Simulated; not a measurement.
# Cu2O3: one candidate structure, part 3 of 4

Aim: relax Cu2O3 from this start, A-type sesquioxide type (P-3m1, No. 164), and see where it ends.

DFT PBE, scalar-relativistic, plane waves, PAW. Earlier steps stand in the parts before.

**4. Relaxing cell and atoms**

The input, input.yaml:

```yaml
crystal:
  lattice:
    - [2.9871524506, 0.0, 0.0]
    - [-1.4935762253, 2.5869499072, 0.0]
    - [0.0, 0.0, 6.8971386236]
  atoms:
    - { symbol: Cu, position: [0.3333333333, 0.6666666667, 0.1884874528], spin: 0.32 }
    - { symbol: Cu, position: [0.6666666667, 0.3333333333, 0.8115125472], spin: 0.32 }
    - { symbol: O, position: [0.0, 0.0, 0.0] }
    - { symbol: O, position: [0.3333333333, 0.6666666667, 0.6918805259], spin: 0.27 }
    - { symbol: O, position: [0.6666666667, 0.3333333333, 0.3081194741], spin: 0.27 }
basis:
  ecutwfc: 420
kpoints:
  mp_grid: { grid: [12, 12, 6] }
hamiltonian:
  xc: pbe
scf:
  occupations: { method: gaussian, width: 0.1 }
output:
  forces: true
  stress: true
  eigenvalues: true
  populations: true
magnetization:
  spin_polarized: true
relax:
  adjacent_minimum: "off"
  f_tol: 0.01
  max_steps: 80
  cell: { stress_tol: 0.05 }
```

Command:

```console
> dft run input.yaml --threads 1 --pin off --max-ram 2560MiB --backend cpu --events-out ev --progress --plain --runs-dir out
```

The log of the run:

```text
Warning: RAYON_NUM_THREADS=1 ignored (pool sized by the plan → 1); use --threads N
Engine: dft, aarch64-unknown-linux-gnu
Pseudopotentials: kind: paw
Pseudopotential: Cu, paw, valence charge 19, recommended cutoff 420 eV (normal), Cu.paw
Pseudopotential: O, paw, valence charge 6, recommended cutoff 420 eV (normal), O.paw
Functional definition: PBE
  parameter kappa = 0.804
  parameter beta = 0.06672455060314922
  exchange = pbe_x(kappa = kappa, mu = beta*pi^2/3)
  correlation = pbe_c(beta = beta)
Crystal: 5 atoms, lattice volume = 53.298 Å³
Basis set: ecut = 420 eV, 1031 PW (Γ), exchange–correlation on 40×40×96 points (8 copies of the dense FFT grid, shifted against one another)
Bands: 35, of which v1, the nominal top of the filled ones, is band 28 counted from 1 (27 counted from 0)
Symmetry: 12 space group operations
Space group: P-3m1 (ITA 164), of the structure as read, at distance tolerance 3.8e-5 Å
Magnetic group: BNS 164.85 (UNI 1315), of the structure as read, at distance tolerance 3.8e-5 Å
k-points: 100 of 864
Non-local potential: Cu, projectors of the file, l = 0: 3, l = 1: 2, l = 2: 3, l = 3: 1
Non-local potential: O, projectors of the file, l = 0: 2, l = 1: 2, l = 2: 1
PAW form: soft (Blöchl's): semilocal exchange-correlation on the pseudo side does not see the compensation charge
PAW one-centre angular grid: Cu, 590 points (default); XC on 64 Gauss nodes
PAW one-centre angular grid: O, 110 points (default); XC on 64 Gauss nodes
Initial density: superposition of atomic densities (chi_scale 0.1, normalization cell, long waves kept (reshape's long-wave potential 0.68 eV rms))
Starting moments: Σ|m| = 1.18 μB on 4 of 5 sites
Initial wavefunctions: pseudopotential atomic-orbital guess
Functional: x = pbe(κ = 0.804, μ = 0.2195149727645171), c = pbe(β = 0.06672455060314922)
SCF iter   1: F=—  HF=-14946.003128 eV  |F-HF|=—  |Δ(HF+E_count)|=         —  Δρ=3.73e-2 (↑3.20e-2 ↓3.73e-2)  dr2=2.51e0  dr2_m=9.75e-2  M=0.816 μB ∫|m|=0.822 μB  β_m=0.30  ethr=3.10e-3  ⟨swp⟩=5.8  Hψ=24254  notcnv=0  defer=25
preconditioner: auto → Kerker (q_TF=auto, 2.751 Å⁻¹)  [metal: Δε(μ)=0.008 eV  Ē_g=13.018 eV  σ=0.100 eV  W_gap=0.05  n_scr=24 (ndim 8)  ℏωp=32.2 eV  f_vac=0.122  D(μ)=5.13/eV (n_scr^D=50)]
spin=Collinear: Kerker preconditioning applied to the charge; magnetization (m = ρ↑ − ρ↓) channel mixes plain (no charge-response kernel on spin).
SCF iter   2: F=—  HF=-14946.048355 eV  |F-HF|=—  |Δ(HF+E_count)|=   4.52e-2  Δρ=3.03e-2 (↑3.03e-2 ↓2.33e-2)  dr2=7.19e-1  dr2_m=3.36e-2  M=0.760 μB ∫|m|=0.773 μB  β_m=0.30  ethr=3.10e-3  ⟨swp⟩=2.0  Hψ=9605  notcnv=0  defer=271
SCF iter   3: F=—  HF=-14946.173339 eV  |F-HF|=—  |Δ(HF+E_count)|=   1.25e-1  Δρ=1.83e-2 (↑1.83e-2 ↓1.47e-2)  dr2=3.84e-1  dr2_m=2.44e-2  M=0.732 μB ∫|m|=0.746 μB  β_m=0.30  ethr=1.28e-3  ⟨swp⟩=2.3  Hψ=9833  notcnv=0  defer=271
SCF iter   4: F=—  HF=-14946.320590 eV  |F-HF|=—  |Δ(HF+E_count)|=   1.47e-1  Δρ=1.18e-2 (↑1.18e-2 ↓7.96e-3)  dr2=1.96e-1  dr2_m=9.39e-3  M=0.722 μB ∫|m|=0.739 μB  β_m=0.30  ethr=6.85e-4  ⟨swp⟩=2.0  Hψ=10617  notcnv=0  defer=271
SCF iter   5: F=—  HF=-14946.268678 eV  |F-HF|=—  |Δ(HF+E_count)|=   5.19e-2  Δρ=7.51e-3 (↑7.51e-3 ↓5.64e-3)  dr2=6.41e-2  dr2_m=6.69e-3  M=0.701 μB ∫|m|=0.718 μB  β_m=0.30  ethr=3.50e-4  ⟨swp⟩=2.0  Hψ=9543  notcnv=0  defer=278
SCF iter   6: F=—  HF=-14946.266854 eV  |F-HF|=—  |Δ(HF+E_count)|=   1.82e-3  Δρ=1.18e-2 (↑6.87e-3 ↓1.18e-2)  dr2=1.22e-1  dr2_m=9.04e-3  M=0.659 μB ∫|m|=0.677 μB  β_m=0.30  ethr=1.14e-4  ⟨swp⟩=2.0  Hψ=11236  notcnv=0  defer=278
SCF iter   7: F=—  HF=-14946.295726 eV  |F-HF|=—  |Δ(HF+E_count)|=   2.89e-2  Δρ=1.11e-2 (↑6.09e-3 ↓1.11e-2)  dr2=1.23e-1  dr2_m=7.04e-3  M=0.636 μB ∫|m|=0.654 μB  β_m=0.30  ethr=1.14e-4  ⟨swp⟩=2.3  Hψ=10708  notcnv=0  defer=285
SCF iter   8: F=—  HF=-14946.290350 eV  |F-HF|=—  |Δ(HF+E_count)|=   5.38e-3  Δρ=7.35e-3 (↑3.43e-3 ↓7.35e-3)  dr2=4.89e-2  dr2_m=4.47e-3  M=0.621 μB ∫|m|=0.640 μB  β_m=0.30  ethr=1.14e-4  ⟨swp⟩=1.0  Hψ=6924  notcnv=0  defer=287
SCF iter   9: F=—  HF=-14946.280510 eV  |F-HF|=—  |Δ(HF+E_count)|=   9.84e-3  Δρ=2.67e-3 (↑2.67e-3 ↓2.19e-3)  dr2=6.23e-4  dr2_m=2.61e-3  M=0.609 μB ∫|m|=0.628 μB  β_m=0.30  ethr=8.73e-5  ⟨swp⟩=1.0  Hψ=6992  notcnv=0  defer=287
SCF iter  10: F=—  HF=-14946.281491 eV  |F-HF|=—  |Δ(HF+E_count)|=   9.82e-4  Δρ=3.11e-3 (↑3.11e-3 ↓1.85e-3)  dr2=3.04e-3  dr2_m=1.97e-3  M=0.596 μB ∫|m|=0.615 μB  β_m=0.30  ethr=1.11e-6  ⟨swp⟩=2.0  Hψ=10118  notcnv=0  defer=287
SCF iter  11: F=—  HF=-14946.282356 eV  |F-HF|=—  |Δ(HF+E_count)|=   8.65e-4  Δρ=2.12e-3 (↑2.12e-3 ↓1.62e-3)  dr2=2.04e-4  dr2_m=1.68e-3  M=0.583 μB ∫|m|=0.601 μB  β_m=0.30  ethr=1.11e-6  ⟨swp⟩=2.0  Hψ=12318  notcnv=0  defer=287
Mixer restart at iter 11: flushing history
spin-set hold released at iteration 11 (site moments contracting): the magnetisation degrees of freedom join the quasi-Newton model from the next iteration; the mixer history was flushed
SCF iter  12: F=—  HF=-14946.282552 eV  |F-HF|=—  |Δ(HF+E_count)|=   1.96e-4  Δρ=1.81e-3 (↑1.81e-3 ↓1.64e-3)  dr2=6.99e-5  dr2_m=1.44e-3  M=0.570 μB ∫|m|=0.588 μB  β_m=0.54  ethr=3.65e-7  ⟨swp⟩=1.6  Hψ=8377  notcnv=0  defer=287
SCF iter  13: F=—  HF=-14946.283274 eV  |F-HF|=—  |Δ(HF+E_count)|=   7.22e-4  Δρ=1.68e-3 (↑1.68e-3 ↓1.09e-3)  dr2=7.37e-4  dr2_m=7.38e-4  M=0.529 μB ∫|m|=0.545 μB  β_m=0.20  ethr=1.25e-7  ⟨swp⟩=2.5  Hψ=13341  notcnv=0  defer=287
SCF iter  14: F=—  HF=-14946.283413 eV  |F-HF|=—  |Δ(HF+E_count)|=   1.40e-4  Δρ=1.20e-3 (↑9.81e-4 ↓1.20e-3)  dr2=7.09e-5  dr2_m=5.66e-4  M=0.503 μB ∫|m|=0.518 μB  β_m=0.35  ethr=1.25e-7  ⟨swp⟩=2.0  Hψ=12439  notcnv=0  defer=287
SCF iter  15: F=—  HF=-14946.283859 eV  |F-HF|=—  |Δ(HF+E_count)|=   4.45e-4  Δρ=7.98e-4 (↑6.73e-4 ↓7.98e-4)  dr2=7.03e-5  dr2_m=2.53e-4  M=0.441 μB ∫|m|=0.453 μB  β_m=0.51  ethr=1.25e-7  ⟨swp⟩=2.6  Hψ=13170  notcnv=0  defer=287
SCF iter  16: F=—  HF=-14946.284189 eV  |F-HF|=—  |Δ(HF+E_count)|=   3.30e-4  Δρ=5.46e-4 (↑5.46e-4 ↓4.02e-4)  dr2=5.84e-5  dr2_m=9.05e-5  M=0.348 μB ∫|m|=0.357 μB  β_m=0.80  ethr=1.25e-7  ⟨swp⟩=3.0  Hψ=14767  notcnv=0  defer=288
SCF iter  17: F=—  HF=-14946.284335 eV  |F-HF|=—  |Δ(HF+E_count)|=   1.46e-4  Δρ=6.13e-4 (↑6.13e-4 ↓2.53e-4)  dr2=1.66e-4  dr2_m=5.34e-5  M=0.273 μB ∫|m|=0.279 μB  β_m=0.35  ethr=1.04e-7  ⟨swp⟩=3.0  Hψ=15113  notcnv=0  defer=288
SCF iter  18: F=—  HF=-14946.284404 eV  |F-HF|=—  |Δ(HF+E_count)|=   6.90e-5  Δρ=2.64e-4 (↑1.16e-4 ↓2.64e-4)  dr2=2.31e-5  dr2_m=1.36e-5  M=0.207 μB ∫|m|=0.212 μB  β_m=0.90  ethr=1.04e-7  ⟨swp⟩=2.4  Hψ=13107  notcnv=0  defer=288
SCF iter  19: F=—  HF=-14946.284445 eV  |F-HF|=—  |Δ(HF+E_count)|=   4.10e-5  Δρ=2.77e-4 (↑1.18e-4 ↓2.77e-4)  dr2=5.80e-5  dr2_m=4.53e-6  M=0.149 μB ∫|m|=0.152 μB  β_m=0.95  ethr=4.12e-8  ⟨swp⟩=2.9  Hψ=14957  notcnv=0  defer=289
SCF iter  20: F=—  HF=-14946.284454 eV  |F-HF|=—  |Δ(HF+E_count)|=   8.88e-6  Δρ=7.85e-5 (↑5.06e-5 ↓7.85e-5)  dr2=9.46e-6  dr2_m=7.94e-7  M=0.087 μB ∫|m|=0.089 μB  β_m=0.88  ethr=4.12e-8  ⟨swp⟩=3.0  Hψ=15241  notcnv=0  defer=289
SCF iter  21: F=—  HF=-14946.284455 eV  |F-HF|=—  |Δ(HF+E_count)|=   1.68e-6  Δρ=4.09e-5 (↑3.43e-5 ↓4.09e-5)  dr2=3.88e-6  dr2_m=2.75e-7  M=0.060 μB ∫|m|=0.061 μB  β_m=0.94  ethr=1.69e-8  ⟨swp⟩=2.2  Hψ=12078  notcnv=0  defer=289
SCF iter  22: F=—  HF=-14946.284456 eV  |F-HF|=—  |Δ(HF+E_count)|=   6.23e-7  Δρ=3.40e-5 (↑2.44e-5 ↓3.40e-5)  dr2=2.53e-6  dr2_m=6.70e-8  M=0.049 μB ∫|m|=0.051 μB  β_m=0.83  ethr=6.93e-9  ⟨swp⟩=2.0  Hψ=10573  notcnv=0  defer=289
SCF iter  23: F=—  HF=-14946.284456 eV  |F-HF|=—  |Δ(HF+E_count)|=   4.89e-7  Δρ=9.60e-6 (↑7.94e-6 ↓9.60e-6)  dr2=3.57e-7  dr2_m=1.43e-8  M=0.036 μB ∫|m|=0.037 μB  β_m=0.91  ethr=4.51e-9  ⟨swp⟩=2.2  Hψ=12185  notcnv=0  defer=289
SCF iter  24: F=—  HF=-14946.284457 eV  |F-HF|=—  |Δ(HF+E_count)|=   3.23e-7  Δρ=1.09e-5 (↑8.74e-6 ↓1.09e-5)  dr2=2.84e-7  dr2_m=8.27e-9  M=0.027 μB ∫|m|=0.027 μB  β_m=0.81  ethr=6.38e-10  ⟨swp⟩=3.0  Hψ=15306  notcnv=0  defer=289
SCF iter  25: F=—  HF=-14946.284457 eV  |F-HF|=—  |Δ(HF+E_count)|=   2.43e-7  Δρ=4.47e-6 (↑4.03e-6 ↓4.47e-6)  dr2=2.47e-8  dr2_m=4.34e-9  M=0.014 μB ∫|m|=0.014 μB  β_m=0.91  ethr=1.79e-10  ⟨swp⟩=8.3  Hψ=34532  notcnv=0
SCF iter  26: F=—  HF=-14946.284457 eV  |F-HF|=—  |Δ(HF+E_count)|=   4.08e-8  Δρ=4.51e-6 (↑4.51e-6 ↓2.46e-6)  dr2=1.72e-8  dr2_m=1.42e-9  M=0.011 μB ∫|m|=0.011 μB  β_m=0.95  ethr=4.40e-11  ⟨swp⟩=5.0  Hψ=27006  notcnv=0
SCF iter  27: F=—  HF=-14946.284457 eV  |F-HF|=—  |Δ(HF+E_count)|=   4.94e-8  Δρ=2.86e-6 (↑2.28e-6 ↓2.86e-6)  dr2=2.59e-8  dr2_m=3.02e-10  M=0.005 μB ∫|m|=0.005 μB  β_m=0.83  ethr=3.06e-11  ⟨swp⟩=5.9  Hψ=30839  notcnv=0
SCF iter  28: F=—  HF=-14946.284457 eV  |F-HF|=—  |Δ(HF+E_count)|=   7.60e-9  Δρ=1.87e-6 (↑1.76e-6 ↓1.87e-6)  dr2=1.28e-8  dr2_m=1.22e-10  M=0.002 μB ∫|m|=0.002 μB  β_m=0.74  ethr=3.06e-11  ⟨swp⟩=4.4  Hψ=24376  notcnv=0
SCF iter  29: F=-14946.284457 eV  HF=-14946.284457 eV  |F-HF|=9.11e-10  |Δ(HF+E_count)|=   1.01e-9  Δρ=5.75e-7 (↑5.75e-7 ↓4.90e-7)  dr2=1.28e-9  dr2_m=2.86e-11  M=-0.000 μB ∫|m|=0.000 μB  ethr=2.28e-11  ⟨swp⟩=4.9  Hψ=26102  notcnv=0
WARN: the starting moments were not kept: the SCF closed with an absolute magnetisation of 2.0e-4 μB, where they sum to 1.18 μB in size (4 sites). That is at most 0.1 of that sum. Measured as dr2_m measures the in/out step, that magnetisation stands 2.0e-8 eV from none, at or under the dr2_threshold of 1.0e-7 eV: it is no larger than a step whose dr2_m would equal this threshold. The system may hold no moment; this SCF shows only that its start led to no more than that. To try another start: raise the starting moments (crystal.atoms[].spin, magnetization.per_species, magnetization.initial_magnetization, or on a non-collinear deck that types none of these the spinor_matrix: blocks that start its atoms; where the total moment is fixed, keep their sum and leave initial_magnetization as it is; typed ones take the place of any that the run laid by itself, positive ones on a crystal's lanthanoids without a Hubbard term where scf.initial_density.shell_occupations: [] is typed) or, if the notice of its spin-set hold's release reads "site moments contracting" or "site moments show no strong build", lengthen the hold (scf.mixing.spin_hold: { on: { confirm: 4 } }). Each may lead to a state that holds a moment. A second SCF, from the converged charge density, with the starting moments and any scf.initial_density.shell_occupations laid on it anew, would have followed, and was not run: the deck does not ask for one (magnetization.retry_lost_moments is false, the default). To let it run, set magnetization.retry_lost_moments: true and run the deck again, where that key's refused combinations let it; where memory then withholds it, that run's warning says so.
SCF 1 converged in 29 iterations: F = -14946.284457 eV  dr2 = 1.28e-9
relax step   1: F+E_penalty+E_count = -14946.28445703 eV  Δ(F+E_penalty+E_count) = +0.000e0 eV  max|allowed force component| = 6.934e-2 eV/Å  Δτ_max = 0.0000 Å  P = -0.444 GPa  Ω = 53.298 Å³  (29 SCF iters, dr2 threshold 1.00e-7 eV, accepted)
[... from here on, the SCF cycles and remarks between the steps are left out ...]
relax step   2: F+E_penalty+E_count = -14946.28393374 eV  Δ(F+E_penalty+E_count) = +5.233e-4 eV  max|allowed force component| = 3.416e-2 eV/Å  Δτ_max = 0.0166 Å  P = -0.295 GPa  Ω = 53.568 Å³  energy of the carried Pulay correction = -1.259e-3 eV  (8 SCF iters, dr2 threshold 5.00e-7 eV, accepted)
relax step   3: F+E_penalty+E_count = -14946.28415261 eV  Δ(F+E_penalty+E_count) = -2.189e-4 eV  max|allowed force component| = 9.080e-3 eV/Å  Δτ_max = 0.0036 Å  P = -0.029 GPa  Ω = 53.549 Å³  energy of the carried Pulay correction = -1.173e-3 eV  (9 SCF iters, dr2 threshold 2.35e-7 eV, accepted)
relax step   4: F+E_penalty+E_count = -14946.28540858 eV  Δ(F+E_penalty+E_count) = -1.256e-3 eV  max|allowed force component| = 8.840e-3 eV/Å  Δτ_max = 0.0000 Å  P = +0.009 GPa  Ω = 53.549 Å³  stress off target by 7.18e-2 GPa  SCF on the basis re-selected at this cell (its energy is not comparable with the rows above)  (9 SCF iters)
relax step   5: F+E_penalty+E_count = -14946.28496933 eV  Δ(F+E_penalty+E_count) = +4.392e-4 eV  max|allowed force component| = 5.072e-4 eV/Å  Δτ_max = 0.0041 Å  P = +0.005 GPa  Ω = 53.648 Å³  energy of the carried Pulay correction = -4.780e-4 eV  (9 SCF iters, dr2 threshold 1.29e-8 eV, accepted)
relax step   6: F+E_penalty+E_count = -14946.28540479 eV  Δ(F+E_penalty+E_count) = -4.355e-4 eV  max|allowed force component| = 4.264e-4 eV/Å  Δτ_max = 0.0000 Å  P = +0.012 GPa  Ω = 53.648 Å³  stress off target by 5.09e-2 GPa  SCF on the basis re-selected at this cell (its energy is not comparable with the rows above)  (9 SCF iters)
relax step   7: F+E_penalty+E_count = -14946.28509964 eV  Δ(F+E_penalty+E_count) = +3.052e-4 eV  max|allowed force component| = 1.465e-3 eV/Å  Δτ_max = 0.0024 Å  P = -0.007 GPa  Ω = 53.713 Å³  energy of the carried Pulay correction = -3.154e-4 eV  (9 SCF iters, dr2 threshold 6.49e-9 eV, accepted)
relax step   8: F+E_penalty+E_count = -14946.28541798 eV  Δ(F+E_penalty+E_count) = -3.183e-4 eV  max|allowed force component| = 1.507e-3 eV/Å  Δτ_max = 0.0000 Å  P = +0.003 GPa  Ω = 53.713 Å³  stress off target by 1.79e-2 GPa  SCF on the basis re-selected at this cell (its energy is not comparable with the rows above)  (7 SCF iters)
basis re-selected at this cell: Δ(F+E_penalty+E_count) = -3.183e-4 eV, ΔP = +0.009 GPa vs the last step (what re-selecting the basis moved, of the pressure what is left beyond the Pulay correction that the steps carried, after the strain that the cell walked since its last selection, with what the two solves' SCF thresholds leave and, on support functions, any second-order correction that the steps lacked; it is no measure of the basis error at this ecutwfc). This SCF's stress stands 1.79e-2 GPa from its target on what of the cell is left free (relax.cell.stress_tol is 5.00e-2 GPa) and its largest allowed force component is 1.51e-3 eV/Å (relax.f_tol is 1.00e-2 eV/Å): within both
SCF converged after 7 iterations
Magnetization: -0.0003 μB (27.9999 up, 28.0001 down)
Absolute magnetization: 0.0003 μB (∫|ρ↑−ρ↓|, with the PAW one-centre terms)
Spin contamination: 0.0000 ħ² per cell (⟨S²⟩ above its minimum at these occupations)
Per-site moments (μB) at R_I (Å): [(-6.419463493473107e-5, 0.7875832764737827), (-6.419463493469589e-5, 0.7875832764737822), (-2.3185247197484744e-5, 0.889940098121395), (-5.612081115580051e-5, 0.7875832764737822), (-5.612081115576191e-5, 0.7875832764737827)]
Free energy (F): -14946.285418 eV
Harris-Foulkes:  -14946.285418 eV  (|F-HF|=0.00e0)
Internal energy: -14946.258721 eV  (E = F + TS)
E sigma→0 (E₀):  -14946.272070 eV
Entropy (-TS):   -0.026697 eV (-5.339 meV/atom)
Fermi energy:    8.662703 eV
--- Per-component energies (eV) ---
  E_band       = -1032.548003
  E_kinetic    = 1108.100053
  E_local      = -12281.763759  (includes V_loc(G=0)·N_el)
  E_nonlocal   = 910.106943
  E_hartree    = 5357.128026
  E_xc         = -396.699694
  E_vxc        = -508.573302  (∫ρ·V_xc dr)
  E_paw        = -3780.224712  (= ΣΔE_a)
  E_vpaw       = -974.681691  (= ΣTr[D̂ρ^β])
  E_aug_tail   = 0.007464  (compensation charges beyond the density's cutoff)
  E_ewald      = -5862.913043
  E_smearing   = -0.026697  (= −TS)
  E_closure    = -0.000000  (closes the sum)
  Σ components = -14946.285418   (vs F -14946.285418, Δ=0.00e0)
--- Forces (eV/Å), atoms counted from 1 ---
  atom   1  Cu     0.00000000     0.00000000    -0.00150706
  atom   2  Cu    -0.00000000    -0.00000000     0.00150706
  atom   3  O     -0.00000000    -0.00000000     0.00000000
  atom   4  O     -0.00000000     0.00000000    -0.00077000
  atom   5  O      0.00000000     0.00000000     0.00077000
  max |Σ_I F_I| component: 4.63e-18 eV/Å
--- Stress (GPa, compression-positive) ---
       -0.005118      -0.000000       0.000000
       -0.000000      -0.005118      -0.000000
        0.000000       0.000000       0.017857
  P = ⅓ Tr σ = 0.0025 GPa (0.025 kbar)
--- Band table (eV; the first three rows and the last of 200) ---
  k-point 0 ↑: bands = ["-104.4824", "-104.4821", "-61.8826", "-61.8826", "-61.8821", "-61.8821", "-61.7130", "-61.7085", "-10.7469", "-9.4888", "-8.9413", "2.7080", "3.2473", "3.2473", "3.7607", "3.7607", "4.0383", "5.7070", "5.7070", "5.8261", "5.8261", "6.0292", "6.7261", "6.7261", "7.0804", "8.2882", "9.0276", "9.0276", "9.5185", "9.5185", "12.8529", "16.3375", "16.4121", "21.6735", "22.6738"]
[... 3 lines left out ...]
--- Relaxed structure (5 steps of the walk, 5 accepted, 3 SCFs on fresh bases) ---
  F+E_penalty+E_count = -14946.28541798 eV   max|allowed force component| = 1.507e-3 eV/Å   (the final SCF, on the basis selected at the relaxed cell)
  cell:  # Å, volume = 53.7130 Å³
    - [2.988323310896217, 3.0574292421359974e-34, 2.4477014026241883e-18]
    - [-1.4941616554481085, 2.587963901957347, -1.2238507013120964e-18]
    - [5.651581619035523e-18, -6.353462803530323e-33, 6.945340105903786]
  atoms:
    - { symbol: Cu, position: [0.3333333333333333, 0.6666666666666666, 0.1864998342109962] }
    - { symbol: Cu, position: [0.6666666666666666, 0.3333333333333333, 0.8135001657890037] }
    - { symbol: O, position: [1.393894465033025e-34, -4.466874149425796e-35, -9.273015376718553e-69] }
    - { symbol: O, position: [0.3333333333333333, 0.6666666666666666, 0.6957600706150812] }
    - { symbol: O, position: [0.6666666666666666, 0.3333333333333333, 0.30423992938491917] }
--- Löwdin populations: 5 sites ---
  site symbol       q [e]    m [muB]
     0     Cu     17.7127    -0.0001
     1     Cu     17.7127    -0.0001
     2      O      6.8395    -0.0000
     3      O      6.7148    -0.0001
     4      O      6.7148    -0.0001
  spilling = 0.005456 (of n_electrons = 56.000000)
```

Run time: 4.1 min. Hardware: 1 thread of Arm Neoverse V1, shared host; peak memory 0.53 GiB.

The steps of the relaxation:

| step | E - E(step 1) (eV/cell) | largest force component (eV/Å) | pressure (GPa) | volume (Å³) |
| --- | --- | --- | --- | --- |
| 1 | 0.0000 | 0.0693 | -0.44 | 53.30 |
| 2 | 0.0005 | 0.0342 | -0.30 | 53.57 |
| 3 | 0.0003 | 0.0091 | -0.03 | 53.55 |
| 4 | -0.0010 | 0.0088 | 0.01 | 53.55 |
| 5 | -0.0005 | 0.0005 | 0.01 | 53.65 |
| 6 | -0.0009 | 0.0004 | 0.01 | 53.65 |
| 7 | -0.0006 | 0.0015 | -0.01 | 53.71 |
| 8 | -0.0010 | 0.0015 | 0.00 | 53.71 |

Step 1 is the start. Steps 4, 6, 8 each repeat the geometry before them on a plane-wave basis chosen anew, so the energy can jump there without any move.

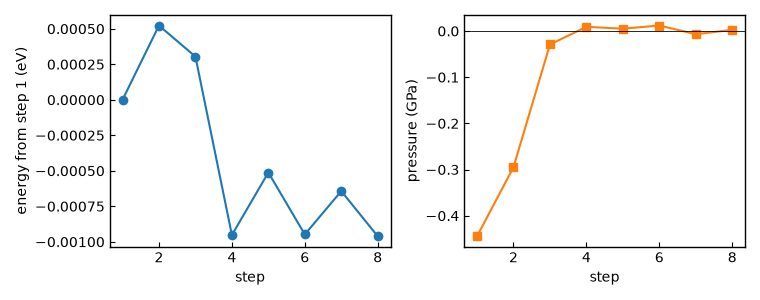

Energy and pressure along the relaxation.

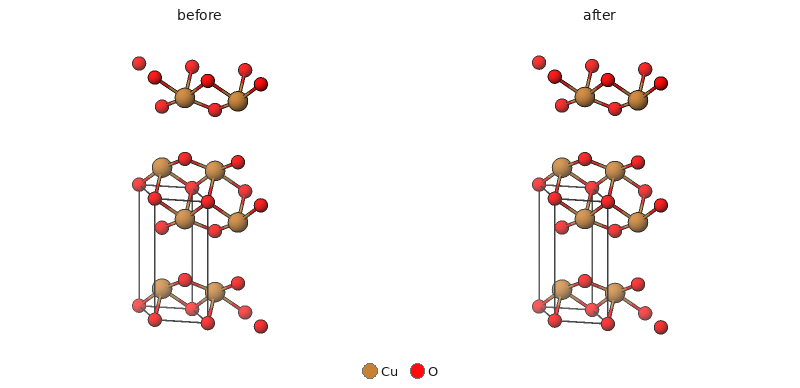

The structure before (left) and after (right) the relaxation, drawn at the same scale. The change is too small to see at this scale.

|  | before | after | change |
| --- | --- | --- | --- |
| a (Å) | 2.987 | 2.988 | 0.0 % |
| b (Å) | 2.987 | 2.988 | 0.0 % |
| c (Å) | 6.897 | 6.945 | +0.7 % |
| volume (Å³/atom) | 10.66 | 10.74 | +0.8 % |
| shortest distance (Å) | 1.912 | 1.909 | -0.1 % |
| space group (0.01 Å) | P-3m1 | P-3m1 | same |

The run keeps the 12 symmetry operations of the start, so it could not have lowered the symmetry.

By site:

```csv
atom,Löwdin electrons
Cu1,17.71
Cu2,17.71
O3,6.84
O4,6.71
O5,6.71
```

The Löwdin counts miss 0.31 of the 56 electrons, which the atomic orbitals do not span, so they are no charges.

(Continued in part 4 of 4.)
